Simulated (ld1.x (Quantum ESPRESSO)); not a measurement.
# Cr: generating and testing an ultrasoft potential

Aim: build the potential from the settings below, then test how well it stands in for the atom: other configurations, scattering, ghost states and the plane-wave cutoff that it needs.

The numbers are computed with ld1.x (Quantum ESPRESSO) 7.5 (PBE, scalar-relativistic, spin-unpolarised reference atom).

### 1 The design

Typed settings, in words:

```
element                 : chromium (Cr, Z = 24)
type                    : ultrasoft
frozen core             : [Ne]
valence charge          : 14
reference configuration : 3s2 3p6 3d5 4s1 4p0
partial waves           : 3s (bound): rcut 1.65, rcutus 1.85 bohr; 4s (bound): rcut 1.65, rcutus 1.85 bohr; 3p (bound): rcut 1.35, rcutus 1.80 bohr; 4p (bound, empty): rcut 1.35, rcutus 1.80 bohr; 3d (bound): rcut 1.60, rcutus 2.20 bohr; 3d channel at 0.65 Ry: rcut 1.60, rcutus 2.20 bohr; 4f channel at 0.05 Ry: rcut 2.20, rcutus 2.50 bohr; 4f channel at 0.35 Ry: rcut 2.20, rcutus 2.50 bohr
local potential         : all-electron potential smoothed inside 1.85 bohr (lloc = -1)
core correction         : not asked for
augmentation charge     : PSQ, inside the norm-conserving radii
```

The nodes and maxima of the atom's own shells, from an earlier all-electron run, set the scale for the radii.

All-electron outer shells of the reference configuration (PBE, scalar-relativistic, ld1.x):

| shell | level (eV) | outermost node (bohr) | outermost maximum (bohr) |
| --- | --- | --- | --- |
| 2s | -667.15 | 0.09 | 0.24 |
| 2p | -560.70 | – | 0.20 |
| 3s | -73.99 | 0.36 | 0.78 |
| 3p | -45.44 | 0.33 | 0.80 |
| 4s | -4.01 | 1.12 | 2.74 |
| 3d | -2.91 | – | 0.84 |
| 4p | -0.99 | 1.25 | 3.94 |

### 2 The generation run

Contents of Cr.in:

```
 &input
   title='Cr', zed=24., rel=1, dft='PBE', iswitch=3,
   config='[Ar] 3d5 4s1 4p0 4f-2',
   nld=4, rlderiv=2.70, eminld=-7.0, emaxld=5.0, deld=0.02
 /
 &inputp
   pseudotype=3, tm=.true., lloc=-1, rcloc=1.85,
   nlcc=.false.,
   which_augfun='PSQ', rmatch_augfun_nc=.true.,
   file_pseudopw='Cr.UPF', file_wfcaegen='ae.wfc', file_wfcncgen='nc.wfc', file_beta='beta', file_chi='chi', file_wfcusgen='us.wfc'
 /
8
3S  1  0   2.00   0.00  1.65  1.85  0.0
4S  2  0   1.00   0.00  1.65  1.85  0.0
3P  2  1   6.00   0.00  1.35  1.80  0.0
4P  3  1   0.00   0.00  1.35  1.80  0.0
3D  3  2   5.00   0.00  1.60  2.20  0.0
3D  3  2   0.00   0.65  1.60  2.20  0.0
4F  4  3  -2.00   0.05  2.20  2.50  0.0
4F  4  3  -2.00   0.35  2.20  2.50  0.0
 &test
   configts(1)='3s2 3p6 3d5 4s1 4p0'
 /
```

On the command line:

```bash
$ ld1.x < Cr.in > Cr.out
```

The output, Cr.out (without the banner and most projector matrices):

```text
     Program LD1 v.7.5
     --------------------------- All-electron run ----------------------------

     Cr
     scalar relativistic calculation

     atomic number is 24.00
     dft =PBE   lsd =0 sic =0 latt =0  beta=0.20 tr2=1.0E-14
     Exchange-correlation= PBE
                           (   1   4   3   4   0   0   0)
     mesh =1183 r(mesh) =  99.18097 a.u. xmin = -7.00 dx = 0.01250
     1 Ry =  13.60569312 eV, c = 137.03599908

     n l     nl                  e(Ry)          e(Ha)          e(eV)
     1 0     1S 1( 2.00)      -432.2430      -216.1215     -5880.9659
     2 0     2S 1( 2.00)       -49.0343       -24.5172      -667.1462
     2 1     2P 1( 6.00)       -41.2106       -20.6053      -560.6988
     3 0     3S 1( 2.00)        -5.4382        -2.7191       -73.9910
     3 1     3P 1( 6.00)        -3.3400        -1.6700       -45.4429
     3 2     3D 1( 5.00)        -0.2141        -0.1070        -2.9129
     4 0     4S 1( 1.00)        -0.2945        -0.1473        -4.0069
     4 1     4P 1( 0.00)        -0.0727        -0.0363        -0.9885

     final scf error:  2.9E-15 reached in  30 iterations

     Etot =   -2101.058399 Ry,   -1050.529200 Ha,  -28586.355814 eV

     Ekin =    2122.324354 Ry,    1061.162177 Ha,   28875.693865 eV
     Encl =   -5013.937674 Ry,   -2506.968837 Ha,  -68218.097330 eV
     Eh   =     887.776586 Ry,     443.888293 Ha,   12078.815786 eV
     Exc  =     -97.221665 Ry,     -48.610832 Ha,   -1322.768135 eV

     normalization and overlap integrals

     s(1S/1S) =  1.000000  <r> =   0.0636  <r2> =    0.0054  r(max) =   0.0417
     s(2S/2S) =  1.000000  <r> =   0.2931  <r2> =    0.1015  r(max) =   0.2428
     s(2P/2P) =  1.000000  <r> =   0.2598  <r2> =    0.0831  r(max) =   0.1988
     s(3S/3S) =  1.000000  <r> =   0.9019  <r2> =    0.9400  r(max) =   0.7764
     s(3P/3P) =  1.000000  <r> =   0.9660  <r2> =    1.1034  r(max) =   0.7961
     s(3D/3D) =  1.000000  <r> =   1.5165  <r2> =    3.3298  r(max) =   0.8369
     s(4S/4S) =  1.000000  <r> =   3.4357  <r2> =   13.7956  r(max) =   2.7441
     s(4P/4P) =  1.000000  <r> =   5.2574  <r2> =   33.3166  r(max) =   3.9430

     ------------------------ End of All-electron run ------------------------

     --------------------- Generating US pseudopotential ---------------------

      Generating local potential from pseudized AE potential:
      Matching radius rcloc =   1.8500

      Local pseudo, rcloc= 1.863 Estimated cut-off energy=     7.14 Ry
      Wfc-us  3S rcutus= 1.863  Estimated cut-off energy=    16.38 Ry
      Wfc-us  4S rcutus= 1.863  Estimated cut-off energy=    33.80 Ry
      Wfc-us  3P rcutus= 1.817  Estimated cut-off energy=    26.01 Ry
      Wfc-us  4P rcutus= 1.817  Estimated cut-off energy=    49.30 Ry
      Wfc-us  3D rcutus= 2.219  Estimated cut-off energy=    23.56 Ry
      Wfc-us  3D rcutus= 2.219  Estimated cut-off energy=    42.17 Ry
      Wfc-us  4F rcutus= 2.514  Estimated cut-off energy=    21.83 Ry
      Wfc-us  4F rcutus= 2.514  Estimated cut-off energy=    22.03 Ry

     Q pseudized with Bessel functions
     Expected ecutrho=     221.0056 due to l1=  1   l2=  3

     ------------------- End of pseudopotential generation -------------------

     [... the all-electron block is printed once more ...]


     Computing logarithmic derivative in   2.69316
     Computing logarithmic derivative in   2.69316
     Computing the partial wave expansion
     R is outside the sphere for l=    0 j= 0.00
     R is outside the sphere for l=    0 j= 0.00
     R is outside the sphere for l=    1 j= 0.00
     R is outside the sphere for l=    1 j= 0.00
     R is outside the sphere for l=    2 j= 0.00
     R is outside the sphere for l=    2 j= 0.00
     R is outside the sphere for l=    3 j= 0.00
     R is outside the sphere for l=    3 j= 0.00

     ---------------------- Testing the pseudopotential ----------------------

     Cr
     scalar relativistic calculation

     atomic number is 24.00   valence charge is 14.00
     dft =PBE   lsd =0 sic =0 latt =0  beta=0.20 tr2=1.0E-14
     mesh =1183 r(mesh) =  99.18097 xmin = -7.00 dx = 0.01250

     n l     nl             e AE (Ry)        e PS (Ry)    De AE-PS (Ry)
     1 0     3S   1( 2.00)       -5.43824       -5.43823       -0.00001
     2 1     3P   1( 6.00)       -3.33999       -3.33998       -0.00001
     3 2     3D   1( 5.00)       -0.21409       -0.21409       -0.00001
     2 0     4S   1( 1.00)       -0.29450       -0.29450       -0.00000
     3 1     4P   1( 0.00)       -0.07265       -0.07265       -0.00000

     eps = 8.0E-15  iter =  6

     Etot =   -2101.058399 Ry,   -1050.529200 Ha,  -28586.355814 eV
     Etotps =  -174.725095 Ry,     -87.362547 Ha,   -2377.256018 eV

     Ekin =      27.589907 Ry,      13.794953 Ha,     375.379808 eV
     Encl =    -337.865426 Ry,    -168.932713 Ha,   -4596.893304 eV
     Ehrt =     148.403063 Ry,      74.201532 Ha,    2019.126536 eV
     Ecxc =     -19.716415 Ry,      -9.858207 Ha,    -268.255491 eV
     Epseu=       6.863776 Ry,       3.431888 Ha,      93.386433 eV

     ---------------------- End of pseudopotential test ----------------------
```

Wall time 1.8 s (1 thread of Neoverse-V2, shared host). This counts the later configuration tests of the new file too.

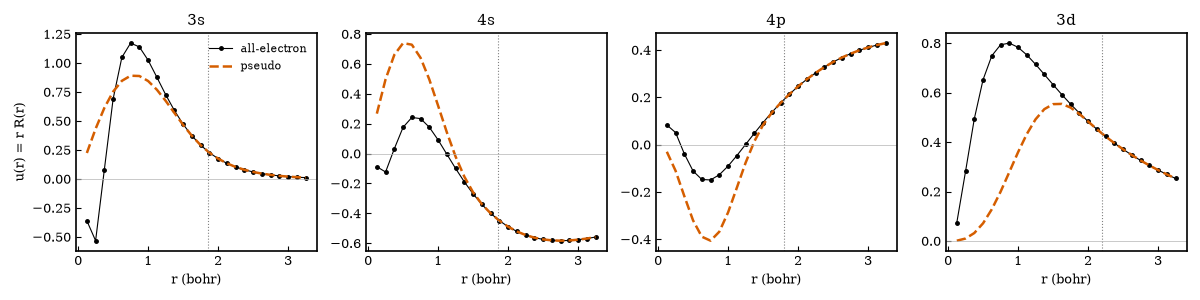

All-electron and pseudo partial waves (3s, 4s, 4p, 3d), with the matching radii dotted. The curves join 26 sampled radii, too few to resolve the innermost nodes.

### 3 Configuration tests

Contents of Cr.test.in:

```
 &input
   title='Cr', zed=24., rel=1, dft='PBE', iswitch=2,
   config='[Ar] 3d5 4s1 4p0 4f-2'
 /
 &test
   file_pseudo='Cr.UPF', nconf=8,
   configts(1)='3s2 3p6 3d5 4s1 4p0',
   configts(2)='3s2 3p6 3d5 4s0 4p0',
   configts(3)='3s2 3p6 3d4 4s0 4p0',
   configts(4)='3s2 3p6 3d3 4s0 4p0',
   configts(5)='3s2 3p6 3d5.5 4s0.5 4p0',
   configts(6)='3s1 3p6 3d5 4s1 4p0',
   configts(7)='3s2 3p6 3d5 4s0 4p1',
   configts(8)='3s2 3p6 3d4 4s1 4p0'
 /
```

On the command line:

```bash
$ ld1.x < Cr.test.in > Cr.test.out
```

Cr.test.out, the pseudopotential blocks, each with the warnings that came before it:

```text
     ---------------------- Testing the pseudopotential ----------------------

     Cr
     scalar relativistic calculation

     atomic number is 24.00   valence charge is 14.00
     dft =PBE   lsd =0 sic =0 latt =0  beta=0.20 tr2=1.0E-14
     mesh =1183 r(mesh) =  99.18097 xmin = -7.00 dx = 0.01250

     n l     nl             e AE (Ry)        e PS (Ry)    De AE-PS (Ry)
     1 0     3S   1( 2.00)       -5.43824       -5.43823       -0.00001
     2 1     3P   1( 6.00)       -3.33999       -3.33998       -0.00001
     3 2     3D   1( 5.00)       -0.21409       -0.21409       -0.00001
     2 0     4S   1( 1.00)       -0.29450       -0.29450       -0.00000
     3 1     4P   1( 0.00)       -0.07265       -0.07265       -0.00000

     eps = 8.0E-15  iter =  6

     Etot =   -2101.058399 Ry,   -1050.529200 Ha,  -28586.355814 eV
     Etotps =  -174.725095 Ry,     -87.362547 Ha,   -2377.256018 eV

     Ekin =      27.589907 Ry,      13.794953 Ha,     375.379808 eV
     Encl =    -337.865426 Ry,    -168.932713 Ha,   -4596.893304 eV
     Ehrt =     148.403063 Ry,      74.201532 Ha,    2019.126536 eV
     Ecxc =     -19.716415 Ry,      -9.858207 Ha,    -268.255491 eV
     Epseu=       6.863776 Ry,       3.431888 Ha,      93.386433 eV

     ---------------------- End of pseudopotential test ----------------------

     ---------------------- Testing the pseudopotential ----------------------

     Cr
     [...]
     n l     nl             e AE (Ry)        e PS (Ry)    De AE-PS (Ry)
     1 0     3S   1( 2.00)       -5.95220       -5.95366        0.00146
     2 1     3P   1( 6.00)       -3.85684       -3.85719        0.00035
     3 2     3D   1( 5.00)       -0.72577       -0.72601        0.00024
     2 0     4S   1( 0.00)       -0.73147       -0.73144       -0.00003
     3 1     4P   1( 0.00)       -0.44104       -0.43952       -0.00152

     eps = 7.5E-15  iter = 10

     Etot =   -2100.551196 Ry,   -1050.275598 Ha,  -28579.454958 eV
     Etotps =  -174.217901 Ry,     -87.108950 Ha,   -2370.355295 eV
     dEtot_ae =       0.507204 Ry
     dEtot_ps =       0.507194 Ry,   Delta E=       0.000010 Ry

     [...]
     ---------------------- End of pseudopotential test ----------------------

     BEWARE! Errors in PS-KS equations
     Warning: n=1, l=0 expected 0 nodes, found 1
     Warning: n=2, l=0 expected 1 nodes, found 2
     Warning: n=2, l=1 expected 0 nodes, found 1
     ---------------------- Testing the pseudopotential ----------------------

     Cr
     [...]
     n l     nl             e AE (Ry)        e PS (Ry)    De AE-PS (Ry)
     1 0     3S   1( 2.00)       -6.99316       -6.99316        0.00000
     2 1     3P   1( 6.00)       -4.88474       -4.88474        0.00000
     3 2     3D   1( 4.00)       -1.67988       -1.79225        0.11237  !
     2 0     4S   1( 0.00)       -1.37009       -1.37009        0.00000
     3 1     4P   1( 0.00)       -0.98872       -0.98872        0.00000

     eps = 5.6E-19  iter =  4

     Etot =   -2099.371357 Ry,   -1049.685678 Ha,  -28563.402430 eV
     Etotps =   -50.463813 Ry,     -25.231907 Ha,    -686.595160 eV
     dEtot_ae =       1.687043 Ry
     dEtot_ps =     124.261281 Ry,   Delta E=    -122.574239 Ry

     [...]
     ---------------------- End of pseudopotential test ----------------------

     BEWARE! Errors in PS-KS equations
     ---------------------- Testing the pseudopotential ----------------------

     Cr
     [...]
     n l     nl             e AE (Ry)        e PS (Ry)    De AE-PS (Ry)
     1 0     3S   1( 2.00)       -8.28423       -8.28423        0.00000
     2 1     3P   1( 6.00)       -6.15492       -6.15492        0.00000
     3 2     3D   1( 3.00)       -2.87533       -2.87533        0.00000
     2 0     4S   1( 0.00)       -2.13084       -2.13084        0.00000
     3 1     4P   1( 0.00)       -1.66504       -1.66504        0.00000

     eps = 7.0E-29  iter =  3

     Etot =   -2097.111372 Ry,   -1048.555686 Ha,  -28532.653769 eV
     Etotps =   -62.123986 Ry,     -31.061993 Ha,    -845.239891 eV
     dEtot_ae =       3.947027 Ry
     dEtot_ps =     112.601108 Ry,   Delta E=    -108.654081 Ry

     [...]
     ---------------------- End of pseudopotential test ----------------------
```

6 tests gave no usable energy difference (3s2 3p6 3d4 4s0 4p0; 3s2 3p6 3d3 4s0 4p0; 3s2 3p6 3d5.5 4s0.5 4p0; 3s1 3p6 3d5 4s1 4p0; others); the test run stopped with "negative rho".

Excitation and ionisation energies from 3s2 3p6 3d5 4s1 4p0, with the error of the potential.

| valence configuration | charge | ΔE all-electron (eV) | error AE − PS (meV) |
| --- | --- | --- | --- |
| 3s2 3p6 3d5 4s0 4p0 | +1 | 6.901 | +0.1 |

### 4 Does it scatter like the atom?

Taken from the files of the generation run. The phase is arctan(r·u′/u) with u = r·R, unwrapped, with energies in Ry. A pole is an energy at which the radial function vanishes at the test radius. The pseudo phase is shifted by a multiple of π to meet the all-electron one at the reference energy. Levels narrower than the energy grid can be missing from the poles. Left out: f, where the overlap operator is not positive , so their phases aren't trusted. The last column is the largest difference on the grid between −1 and +1 Ry.

```tsv
channel	radius (bohr)	reference (Ry)	poles AE	poles PS	window around the reference with phases within 0.05 rad (Ry)	largest difference near zero (rad)
s	2.69	-0.29	-5.42, 1.79	-5.42, 1.59	below 2.1	0.012
p	2.69	-0.07	-3.32, 2.72	-3.32, 2.67	below 4.6	0.002
d	2.69	-0.21	-0.01, 4.26	-0.01, 4.25	the whole range	0.000
```

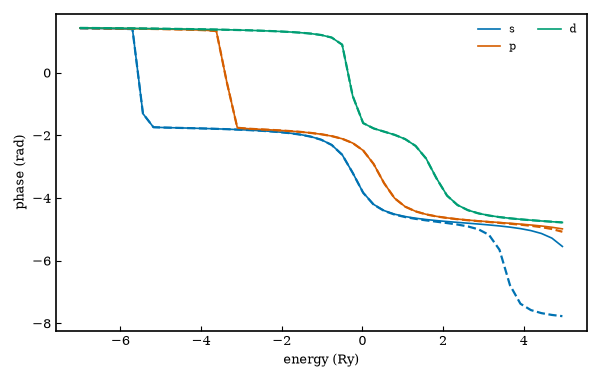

Phases by channel: all-electron solid, pseudo dashed.

### 5 Plane-wave convergence, by spherical Bessel functions

This step uses the generator's waves and projectors in a separate script. Basis: spherical Bessel functions vanishing at 20 bohr, q² up to the cutoff; potential fixed at the reference.

No cutoffs are read. The overlap operator is not positive in f (lowest eigenvalue -0.145), so the test is not defined there. The ghost test is not conclusive.

### 6 Results

| quantity | value |
| --- | --- |
| cutoffs | not determined |
| bound ghosts | not determined |
| largest test error (AE − PS) | +0.1 meV, for 3s2 3p6 3d5 4s0 4p0 (6 tests unsolved) |
| largest phase difference near zero energy, channels read | 0.012 rad |
| lowest eigenvalue of the overlap (Bessel basis) | -0.145 (f) |
| density cutoff estimated by the generator | 221 Ry |

In words: The overlap operator is not positive definite in f, so a plane-wave run would break down once the basis is large enough. By total energies transferability is very good where solved: the largest error is 0.1 meV on 6.9 eV, for 3s2 3p6 3d5 4s0 4p0. The test run broke off, so later configurations gave nothing; the verdict rests on few tests. No cutoffs are read. Ghosts could not be judged. Near zero energy the phases of the channels with partial waves that could be evaluated agree within 0.012 rad. All of this concerns the isolated atom, not yet a solid.
